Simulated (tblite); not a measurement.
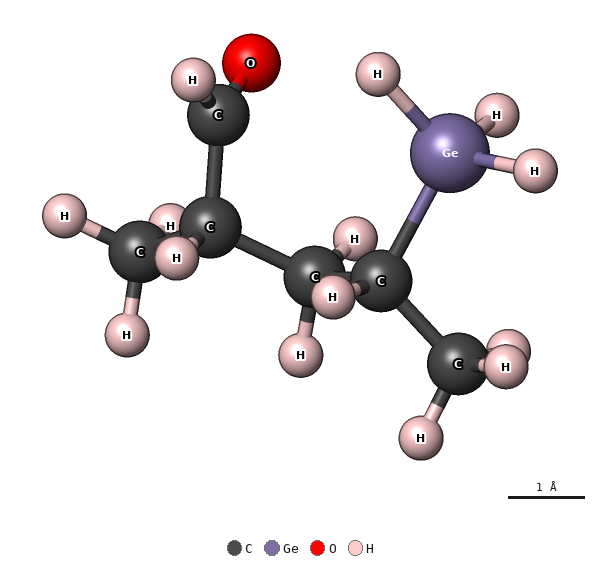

*The structure as given in the input (ball-and-stick view, seen at a tilt). Sticks mark near contacts.*

Bond lengths as drawn: C–C 1.50 to 1.56 Å, C–Ge 1.96 Å, C–H 1.09 to 1.12 Å, C–O 1.21 Å and Ge–H 1.53 to 1.56 Å.

**Run report: C₆H₁₄GeO, geometry relaxation**

System: C₆H₁₄GeO.
Method: GFN2-xTB geometry optimisation, gas phase (tblite 0.8.0).

**Input file**
```
{"job": {"xc": "GFN2-xTB", "basis": "xTB", "kind": "relax"}, "charge": 0, "multiplicity": 1}
C     -2.222600     1.320800    -0.056700
C     -1.186900     0.279100     0.310900
Ge    -1.806900    -1.482100    -0.285200
C      0.192500     0.643400    -0.299800
C      1.392800     0.001800     0.461500
C      2.697800     0.700700     0.060800
C      1.513000    -1.470600     0.184200
O      1.697600    -1.889600    -0.940600
H     -1.934100     2.316800     0.340600
H     -3.219300     1.055900     0.389900
H     -2.340100     1.388300    -1.161800
H     -1.114500     0.248000     1.431300
H     -3.330400    -1.615700     0.046700
H     -1.607800    -1.601000    -1.822700
H     -1.070800    -2.611800     0.444800
H      0.214800     0.369100    -1.358400
H      0.315500     1.744400    -0.236300
H      1.255600     0.145200     1.548100
H      2.876600     0.629600    -1.025800
H      3.565100     0.238600     0.603300
H      2.661400     1.781500     0.350700
H      1.440200    -2.173200     1.013600
```

The first line tells a small driver script what to run in tblite; the rest is the geometry in Å.

Machine: 1 CPU thread, shared host.

Command:
```bash
OMP_NUM_THREADS=1 python <driver script> task.json out
```

**The program's output**
```
step      E/eV     max force
  0    -705.72728    1.815
  1    -705.83967    1.849
  2    -705.89111    0.708
  3    -705.91719    0.339
  4    -705.93718    0.245
  5    -705.94388    0.209
  6    -705.95083    0.201
  7    -705.95489    0.216
  8    -705.96011    0.182
  9    -705.96329    0.174
 10    -705.96586    0.137
 11    -705.96844    0.172
 12    -705.97170    0.191
 13    -705.97469    0.132
 14    -705.97691    0.115
 15    -705.97888    0.104
 16    -705.98135    0.167
 17    -705.98460    0.176
 18    -705.98853    0.218
 19    -705.99302    0.216
 20    -705.99839    0.224
 21    -706.00501    0.255
 22    -706.01250    0.200
 23    -706.01920    0.171
 24    -706.02495    0.304
 25    -706.00956    1.361
 26    -706.03297    0.221
 27    -706.03647    0.177
 28    -706.04760    0.284
 29    -706.05047    0.148
 30    -706.05993    0.212
 31    -706.06541    0.204
 32    -706.07139    0.195
 33    -706.07698    0.192
 34    -706.08477    0.323
 35    -706.09039    0.243
 36    -706.09604    0.293
 37    -706.10213    0.316
 38    -706.10816    0.193
 39    -706.11256    0.149
 40    -706.11738    0.124
 41    -706.12095    0.103
 42    -706.12294    0.251
 43    -706.12545    0.103
 44    -706.12778    0.156
 45    -706.13124    0.210
 46    -706.13406    0.245
 47    -706.13737    0.219
 48    -706.14020    0.146
 49    -706.14289    0.109
 50    -706.14561    0.109
 51    -706.14871    0.164
 52    -706.15186    0.169
 53    -706.15454    0.238
 54    -706.15795    0.179
 55    -706.16201    0.265
 56    -706.16951    0.355
 57    -706.17289    0.303
 58    -706.17620    0.207
 59    -706.17793    0.111
 60    -706.17952    0.077
 61    -706.18108    0.164
 62    -706.18242    0.091
 63    -706.18360    0.152
 64    -706.18445    0.078
 65    -706.18546    0.126
 66    -706.18614    0.132
 67    -706.18718    0.135
 68    -706.18785    0.067
 69    -706.18837    0.048
 70    -706.18874    0.065
 71    -706.18912    0.052
 72    -706.18947    0.046
 73    -706.18975    0.033
 74    -706.18975    0.033
 75    -706.18987    0.031
 76    -706.19010    0.061
 77    -706.19019    0.030
 78    -706.19031    0.054
 79    -706.19056    0.086
 80    -706.19072    0.065
 81    -706.19090    0.029
 82    -706.19106    0.049
 83    -706.19123    0.055
 84    -706.19138    0.042
 85    -706.19152    0.030
 86    -706.19166    0.037
 87    -706.19179    0.047
 88    -706.19194    0.035
 89    -706.19209    0.030
 90    -706.19225    0.028
 91    -706.19239    0.037
 92    -706.19251    0.030
 93    -706.19262    0.030
 94    -706.19272    0.023
 95    -706.19282    0.032
 96    -706.19290    0.029
 97    -706.19296    0.020
 98    -706.19302    0.022
 99    -706.19308    0.028
100    -706.19314    0.023
101    -706.19321    0.023
102    -706.19328    0.026
103    -706.19336    0.034
104    -706.19342    0.029
105    -706.19347    0.018
106    -706.19352    0.019
107    -706.19356    0.026
108    -706.19360    0.022
109    -706.19362    0.012
110    -706.19364    0.014
111    -706.19366    0.017
112    -706.19369    0.020
113    -706.19371    0.013
114    -706.19373    0.010
115    -706.19375    0.011
116    -706.19376    0.012
117    -706.19377    0.010
118    -706.19379    0.012
119    -706.19380    0.011
120    -706.19381    0.009
121    -706.19382    0.005
122    -706.19382    0.006
123    -706.19383    0.007
124    -706.19383    0.008
125    -706.19384    0.008
126    -706.19384    0.006
127    -706.19385    0.008
128    -706.19386    0.009
129    -706.19387    0.008
130    -706.19387    0.008
131    -706.19388    0.005
132    -706.19388    0.005
133    -706.19389    0.005
134    -706.19389    0.005
135    -706.19389    0.006
136    -706.19390    0.006
137    -706.19390    0.006
138    -706.19391    0.004
139    -706.19391    0.004
140    -706.19391    0.005
141    -706.19392    0.005
142    -706.19392    0.005
143    -706.19392    0.004
```

**Trajectory as extended XYZ (Å, eV, eV/Å), 10 of the 12 frames kept, from step=0 to step=143**
```
22
Properties=species:S:1:pos:R:3:forces:R:3 step=0 energy=-705.72728
C    -2.2226    1.3208   -0.0567   -0.7710   0.5390  -0.0220
C    -1.1869    0.2791    0.3109    0.6650   0.1210   0.5510
Ge   -1.8069   -1.4821   -0.2852   -0.3780  -0.7250  -0.4310
C     0.1925    0.6434   -0.2998   -0.0640   0.2130   0.7550
C     1.3928    0.0018    0.4615   -0.3530   0.4420   0.3680
C     2.6978    0.7007    0.0608    0.7460   0.3670   0.2530
C     1.5130   -1.4706    0.1842    0.0980   0.0490  -1.8120
O     1.6976   -1.8896   -0.9406   -0.1930   0.1040   0.8020
H    -1.9341    2.3168    0.3406   -0.2030  -0.4950  -0.3350
H    -3.2193    1.0559    0.3899    0.8440   0.2370  -0.4530
H    -2.3401    1.3883   -1.1618    0.0530   0.0090   0.7560
H    -1.1145    0.2480    1.4313    0.1200   0.1490  -0.7450
H    -3.3304   -1.6157    0.0467    0.7320  -0.0370  -0.2060
H    -1.6078   -1.6010   -1.8227   -0.1450  -0.0690   0.7570
H    -1.0708   -2.6118    0.4448   -0.2920   0.2260  -0.2950
H     0.2148    0.3691   -1.3584    0.0910  -0.0730   0.1540
H     0.3155    1.7444   -0.2363   -0.0040  -0.4650  -0.0320
H     1.2556    0.1452    1.5481   -0.1050   0.0290  -0.2730
H     2.8766    0.6296   -1.0258   -0.1100  -0.0270   0.5710
H     3.5651    0.2386    0.6033   -0.7340   0.3900  -0.5450
H     2.6614    1.7815    0.3507    0.0010  -0.9030  -0.2830
H     1.4402   -2.1732    1.0136    0.0020  -0.0790   0.4640
22
Properties=species:S:1:pos:R:3:forces:R:3 step=13 energy=-705.97469
C    -2.2105    1.3352   -0.0563   -0.0460  -0.0120  -0.0120
C    -1.1612    0.2952    0.3239    0.0500  -0.1040   0.0120
Ge   -1.7832   -1.5114   -0.2841    0.0590   0.0520   0.0510
C     0.2005    0.6703   -0.2656   -0.0360  -0.0070   0.0590
C     1.3766    0.0276    0.4789   -0.0960  -0.0560   0.0710
C     2.6883    0.7001    0.0729    0.0470   0.0110   0.0230
C     1.4811   -1.4377    0.1413   -0.0450   0.0020   0.0160
O     1.6035   -1.8719   -0.9687   -0.0950  -0.0400  -0.0820
H    -1.9354    2.3241    0.3109    0.0130  -0.0210  -0.0010
H    -3.1774    1.0694    0.3698    0.0010   0.0190  -0.0110
H    -2.3204    1.3926   -1.1380    0.0070  -0.0100  -0.0190
H    -1.0737    0.2910    1.4194   -0.0280  -0.0230  -0.1060
H    -3.2492   -1.6575    0.0078    0.0160   0.0000   0.0200
H    -1.6258   -1.6673   -1.7607    0.0420   0.0060   0.0170
H    -1.1098   -2.6698    0.3896   -0.0130   0.0550  -0.0160
H     0.2549    0.3694   -1.3150   -0.0240   0.0590  -0.0080
H     0.3194    1.7575   -0.2172    0.0030  -0.0250  -0.0080
H     1.2263    0.1261    1.5571    0.0140   0.0900   0.0540
H     2.8337    0.5986   -0.9984    0.0340  -0.0080  -0.0410
H     3.5292    0.2391    0.5857    0.0300   0.0070  -0.0020
H     2.6601    1.7563    0.3275    0.0230   0.0210   0.0040
H     1.4624   -2.1175    1.0184    0.0440  -0.0150  -0.0220
22
Properties=species:S:1:pos:R:3:forces:R:3 step=26 energy=-706.03297
C    -2.2000    1.3125   -0.0944   -0.0320   0.0130  -0.0290
C    -1.1520    0.2788    0.3167   -0.0870   0.1980  -0.0460
Ge   -1.7101   -1.5375   -0.2854   -0.0610   0.0140  -0.0610
C     0.2033    0.7228   -0.2233    0.0650  -0.0210  -0.0330
C     1.3621    0.0479    0.5023    0.1100   0.0460   0.0350
C     2.7017    0.6697    0.0806   -0.0530  -0.0190  -0.0260
C     1.3783   -1.4070    0.1313    0.0030   0.0040   0.0470
O     1.1269   -1.8061   -0.9712   -0.0270  -0.1540  -0.1280
H    -1.9083    2.3029    0.2589   -0.0660  -0.0290   0.0040
H    -3.1771    1.0736    0.3160   -0.0470  -0.0500   0.0790
H    -2.3019    1.3595   -1.1769    0.0630  -0.0380  -0.0450
H    -1.1082    0.2724    1.4102    0.0210   0.0180   0.0700
H    -3.1762   -1.6790    0.0274   -0.0090   0.0120  -0.0760
H    -1.5111   -1.7129   -1.7501   -0.0380  -0.0090  -0.0020
H    -1.0701   -2.6881    0.4193    0.0220  -0.0040   0.0870
H     0.2791    0.4695   -1.2835   -0.0440   0.1010  -0.0200
H     0.3060    1.8072   -0.1186   -0.0240  -0.0260  -0.0110
H     1.2390    0.1675    1.5795    0.0210  -0.0800   0.1400
H     2.8377    0.5386   -0.9912    0.0520   0.0280   0.0350
H     3.5386    0.2101    0.6034   -0.0530  -0.0230  -0.0160
H     2.6906    1.7336    0.3093    0.0460  -0.0250  -0.0250
H     1.6413   -2.1166    0.9391    0.1370   0.0440   0.0230
22
Properties=species:S:1:pos:R:3:forces:R:3 step=52 energy=-706.15186
C    -2.2404    1.2991   -0.1525   -0.0070  -0.0310   0.0050
C    -1.1839    0.2960    0.3064    0.0560  -0.0300   0.0120
Ge   -1.7586   -1.5212   -0.2889   -0.0710   0.0100  -0.0250
C     0.1977    0.7436   -0.1723    0.0430  -0.0160  -0.0120
C     1.3727    0.0316    0.5009    0.0130   0.0000  -0.0200
C     2.7216    0.6488    0.1047    0.0230   0.0310   0.0250
C     1.5007   -1.4075    0.0961   -0.1110  -0.0060   0.1270
O     0.8454   -1.9609   -0.7412   -0.0250  -0.0230   0.0370
H    -2.0111    2.3021    0.2089   -0.0150  -0.0080  -0.0330
H    -3.2180    1.0092    0.2255   -0.0300   0.0320   0.0600
H    -2.3102    1.3260   -1.2388    0.0960   0.0220  -0.0140
H    -1.1870    0.2945    1.4033    0.0520   0.0230  -0.0020
H    -3.2571   -1.5302   -0.0663    0.0170  -0.0440  -0.0380
H    -1.5390   -1.7860   -1.7351   -0.0710  -0.0090  -0.0110
H    -1.2642   -2.6520    0.5556    0.0300  -0.0060  -0.0190
H     0.2808    0.5958   -1.2518   -0.0600  -0.0440  -0.0180
H     0.2900    1.8201    0.0120    0.0730  -0.0360   0.0310
H     1.2698    0.0707    1.5928   -0.0200   0.0100  -0.0460
H     2.8655    0.5497   -0.9699    0.0370   0.0500   0.0320
H     3.5300    0.1323    0.6175    0.0540   0.0280  -0.0360
H     2.7684    1.7011    0.3674   -0.0670   0.0440   0.0120
H     2.3163   -1.9435    0.6248   -0.0170   0.0050  -0.0670
22
Properties=species:S:1:pos:R:3:forces:R:3 step=65 energy=-706.18546
C    -2.1944    1.3013   -0.1515   -0.0010  -0.0100   0.0080
C    -1.1699    0.2655    0.3069   -0.0130   0.0060   0.0000
Ge   -1.8136   -1.5318   -0.2985    0.0000   0.0100  -0.0060
C     0.2100    0.6924   -0.1939   -0.0080   0.0160  -0.0160
C     1.3973    0.0209    0.4936   -0.0030   0.0030  -0.0060
C     2.7175    0.7109    0.1278   -0.0030   0.0060  -0.0010
C     1.5157   -1.4241    0.1201   -0.0760  -0.0790  -0.0620
O     0.7675   -2.0135   -0.6112    0.0650   0.0050   0.0810
H    -1.9406    2.2985    0.2110    0.0110  -0.0190  -0.0120
H    -3.1870    1.0496    0.2163   -0.0060  -0.0080  -0.0180
H    -2.2273    1.3292   -1.2400   -0.0390   0.0350   0.0130
H    -1.1603    0.2599    1.4027    0.0340   0.0190   0.0110
H    -3.3089   -1.5167   -0.0486    0.0120  -0.0060   0.0090
H    -1.6676   -1.7828   -1.7594    0.0290   0.0290  -0.0020
H    -1.3234   -2.7002    0.4932   -0.0050  -0.0110   0.0140
H     0.2735    0.5070   -1.2690    0.0080  -0.0220  -0.0080
H     0.3106    1.7720   -0.0425   -0.0070   0.0210  -0.0110
H     1.2717    0.0697    1.5828   -0.0060  -0.0300  -0.0030
H     2.8712    0.6751   -0.9487    0.0060   0.0040   0.0060
H     3.5585    0.2229    0.6152    0.0030   0.0070   0.0050
H     2.6941    1.7527    0.4360    0.0080   0.0060   0.0140
H     2.3949   -1.9390    0.5569   -0.0080   0.0180  -0.0170
22
Properties=species:S:1:pos:R:3:forces:R:3 step=78 energy=-706.19031
C    -2.1952    1.3034   -0.1503    0.0020  -0.0050   0.0100
C    -1.1686    0.2671    0.3037    0.0080   0.0030   0.0010
Ge   -1.8187   -1.5301   -0.2926    0.0030   0.0080   0.0030
C     0.2103    0.6834   -0.2096    0.0060   0.0010  -0.0070
C     1.3976    0.0127    0.4816   -0.0020  -0.0030   0.0000
C     2.7145    0.7198    0.1370   -0.0100  -0.0070   0.0060
C     1.5232   -1.4355    0.1175    0.0390   0.0320   0.0190
O     0.7563   -2.0522   -0.5669   -0.0330  -0.0250  -0.0310
H    -1.9393    2.2975    0.2178   -0.0040  -0.0020  -0.0040
H    -3.1870    1.0470    0.2162   -0.0030   0.0060   0.0070
H    -2.2360    1.3424   -1.2383    0.0000   0.0020   0.0120
H    -1.1434    0.2734    1.3995   -0.0030   0.0020   0.0000
H    -3.3151   -1.5132   -0.0497    0.0020   0.0090  -0.0070
H    -1.6566   -1.7552   -1.7561    0.0110  -0.0050   0.0000
H    -1.3452   -2.7074    0.4970    0.0070   0.0020   0.0040
H     0.2733    0.4872   -1.2830   -0.0130  -0.0200  -0.0050
H     0.3150    1.7645   -0.0681   -0.0010   0.0020  -0.0170
H     1.2611    0.0480    1.5707   -0.0090   0.0040  -0.0030
H     2.8766    0.7028   -0.9388    0.0040   0.0050   0.0130
H     3.5577    0.2334    0.6228   -0.0090   0.0000   0.0020
H     2.6798    1.7565    0.4628    0.0040  -0.0090   0.0010
H     2.4294   -1.9261    0.5260    0.0010   0.0020  -0.0050
22
Properties=species:S:1:pos:R:3:forces:R:3 step=91 energy=-706.19239
C    -2.1986    1.3078   -0.1383    0.0030  -0.0060   0.0060
C    -1.1679    0.2721    0.3063    0.0060  -0.0050  -0.0090
Ge   -1.8142   -1.5253   -0.2901   -0.0080  -0.0100   0.0040
C     0.2064    0.6757   -0.2277    0.0020   0.0070  -0.0150
C     1.3909    0.0133    0.4755   -0.0010  -0.0040  -0.0060
C     2.7115    0.7197    0.1499    0.0090   0.0040   0.0030
C     1.5258   -1.4324    0.1067   -0.0200  -0.0300  -0.0090
O     0.7609   -2.0529   -0.5782    0.0200   0.0140   0.0220
H    -1.9373    2.3019    0.2259   -0.0080   0.0010  -0.0120
H    -3.1872    1.0532    0.2384    0.0060   0.0040   0.0160
H    -2.2520    1.3434   -1.2259    0.0070   0.0110   0.0130
H    -1.1277    0.2811    1.4018   -0.0170  -0.0010  -0.0090
H    -3.3128   -1.5040   -0.0656   -0.0020  -0.0080  -0.0040
H    -1.6299   -1.7596   -1.7500   -0.0100   0.0040   0.0080
H    -1.3433   -2.6960    0.5114   -0.0040   0.0020   0.0020
H     0.2586    0.4464   -1.2949    0.0090  -0.0060  -0.0160
H     0.3156    1.7595   -0.1209    0.0060   0.0140   0.0080
H     1.2417    0.0453    1.5630   -0.0090  -0.0020  -0.0040
H     2.8853    0.7102   -0.9236    0.0020   0.0130  -0.0050
H     3.5468    0.2248    0.6398    0.0090  -0.0050   0.0090
H     2.6806    1.7527    0.4853   -0.0110   0.0120   0.0000
H     2.4362   -1.9174    0.5105    0.0090  -0.0100  -0.0010
22
Properties=species:S:1:pos:R:3:forces:R:3 step=117 energy=-706.19377
C    -2.1944    1.3143   -0.1293   -0.0010   0.0000  -0.0010
C    -1.1633    0.2700    0.2932   -0.0040   0.0010   0.0010
Ge   -1.8225   -1.5272   -0.2906   -0.0070   0.0000   0.0020
C     0.2092    0.6652   -0.2528   -0.0030  -0.0010   0.0000
C     1.3906    0.0087    0.4621   -0.0010  -0.0030   0.0000
C     2.7090    0.7311    0.1659    0.0010   0.0000   0.0020
C     1.5332   -1.4382    0.0990    0.0040  -0.0040  -0.0080
O     0.7600   -2.0708   -0.5648   -0.0030   0.0090   0.0020
H    -1.9161    2.3071    0.2259    0.0010  -0.0020  -0.0020
H    -3.1746    1.0696    0.2750    0.0010  -0.0010  -0.0010
H    -2.2748    1.3507   -1.2147    0.0010  -0.0010   0.0000
H    -1.1125    0.2750    1.3882    0.0010   0.0020   0.0010
H    -3.3218   -1.4985   -0.0704    0.0040  -0.0020  -0.0020
H    -1.6369   -1.7771   -1.7472   -0.0020   0.0010   0.0000
H    -1.3568   -2.6899    0.5249   -0.0030   0.0000   0.0000
H     0.2621    0.4213   -1.3171   -0.0040  -0.0020   0.0000
H     0.3207    1.7504   -0.1594    0.0050   0.0000   0.0020
H     1.2218    0.0338    1.5473    0.0000   0.0030   0.0010
H     2.9007    0.7404   -0.9047   -0.0020  -0.0010   0.0000
H     3.5411    0.2379    0.6633    0.0060   0.0000   0.0010
H     2.6607    1.7594    0.5149   -0.0010   0.0020   0.0010
H     2.4542   -1.9138    0.4904    0.0070  -0.0010   0.0010
22
Properties=species:S:1:pos:R:3:forces:R:3 step=130 energy=-706.19387
C    -2.1930    1.3139   -0.1304   -0.0010   0.0000  -0.0010
C    -1.1635    0.2695    0.2947    0.0010  -0.0020   0.0000
Ge   -1.8262   -1.5271   -0.2888    0.0030  -0.0010   0.0000
C     0.2093    0.6629   -0.2523    0.0020  -0.0010   0.0020
C     1.3920    0.0076    0.4626    0.0020  -0.0020  -0.0030
C     2.7093    0.7335    0.1688   -0.0020  -0.0010   0.0010
C     1.5363   -1.4381    0.0954   -0.0010  -0.0010   0.0040
O     0.7588   -2.0706   -0.5634   -0.0030   0.0010  -0.0010
H    -1.9124    2.3074    0.2207    0.0000   0.0020  -0.0020
H    -3.1733    1.0725    0.2756   -0.0020  -0.0010   0.0000
H    -2.2739    1.3460   -1.2159   -0.0010   0.0020  -0.0030
H    -1.1126    0.2766    1.3896    0.0000  -0.0020   0.0000
H    -3.3255   -1.4966   -0.0712    0.0000   0.0010   0.0020
H    -1.6409   -1.7778   -1.7456    0.0020   0.0030   0.0040
H    -1.3636   -2.6913    0.5264    0.0010   0.0020   0.0000
H     0.2608    0.4169   -1.3162    0.0000   0.0010   0.0030
H     0.3217    1.7481   -0.1608    0.0000  -0.0010   0.0010
H     1.2225    0.0311    1.5480   -0.0010  -0.0030  -0.0070
H     2.9019    0.7441   -0.9017   -0.0010   0.0000   0.0030
H     3.5425    0.2423    0.6667   -0.0030   0.0010  -0.0010
H     2.6579    1.7615    0.5185    0.0000  -0.0020   0.0000
H     2.4615   -1.9129    0.4785    0.0020   0.0020  -0.0010
22
Properties=species:S:1:pos:R:3:forces:R:3 step=143 energy=-706.19392
C    -2.1930    1.3138   -0.1326    0.0010  -0.0010  -0.0010
C    -1.1638    0.2700    0.2956    0.0000   0.0010   0.0010
Ge   -1.8264   -1.5267   -0.2858    0.0000   0.0030   0.0010
C     0.2093    0.6619   -0.2516   -0.0010   0.0000   0.0000
C     1.3923    0.0053    0.4616   -0.0010   0.0000   0.0000
C     2.7084    0.7342    0.1710    0.0010   0.0000   0.0000
C     1.5379   -1.4395    0.0918    0.0000   0.0000  -0.0010
O     0.7572   -2.0735   -0.5616    0.0000   0.0000  -0.0010
H    -1.9121    2.3084    0.2155   -0.0010  -0.0020  -0.0010
H    -3.1735    1.0737    0.2738    0.0020   0.0010  -0.0010
H    -2.2739    1.3428   -1.2184    0.0000   0.0010   0.0000
H    -1.1137    0.2793    1.3905    0.0010   0.0010   0.0010
H    -3.3259   -1.4941   -0.0686    0.0020  -0.0020   0.0000
H    -1.6391   -1.7745   -1.7425   -0.0020  -0.0030   0.0000
H    -1.3647   -2.6908    0.5297    0.0010   0.0000   0.0000
H     0.2592    0.4166   -1.3157    0.0020   0.0010   0.0000
H     0.3230    1.7470   -0.1594    0.0000   0.0000   0.0000
H     1.2217    0.0251    1.5467   -0.0010   0.0000   0.0000
H     2.9025    0.7468   -0.8991   -0.0010   0.0000  -0.0010
H     3.5420    0.2440    0.6691    0.0000  -0.0010   0.0010
H     2.6546    1.7615    0.5219   -0.0010   0.0000   0.0020
H     2.4675   -1.9118    0.4673    0.0000   0.0000   0.0000
```

**Key numbers**

```json
{"quantity": "outcome", "value": "converged"}
{"quantity": "total energy", "value": "−706.1939 eV"}
{"quantity": "wall time", "value": "1.1 s"}
{"quantity": "peak memory", "value": "0.21 GiB"}
```

Hardware used: one thread of Arm Neoverse V1. The machine was shared with other jobs.
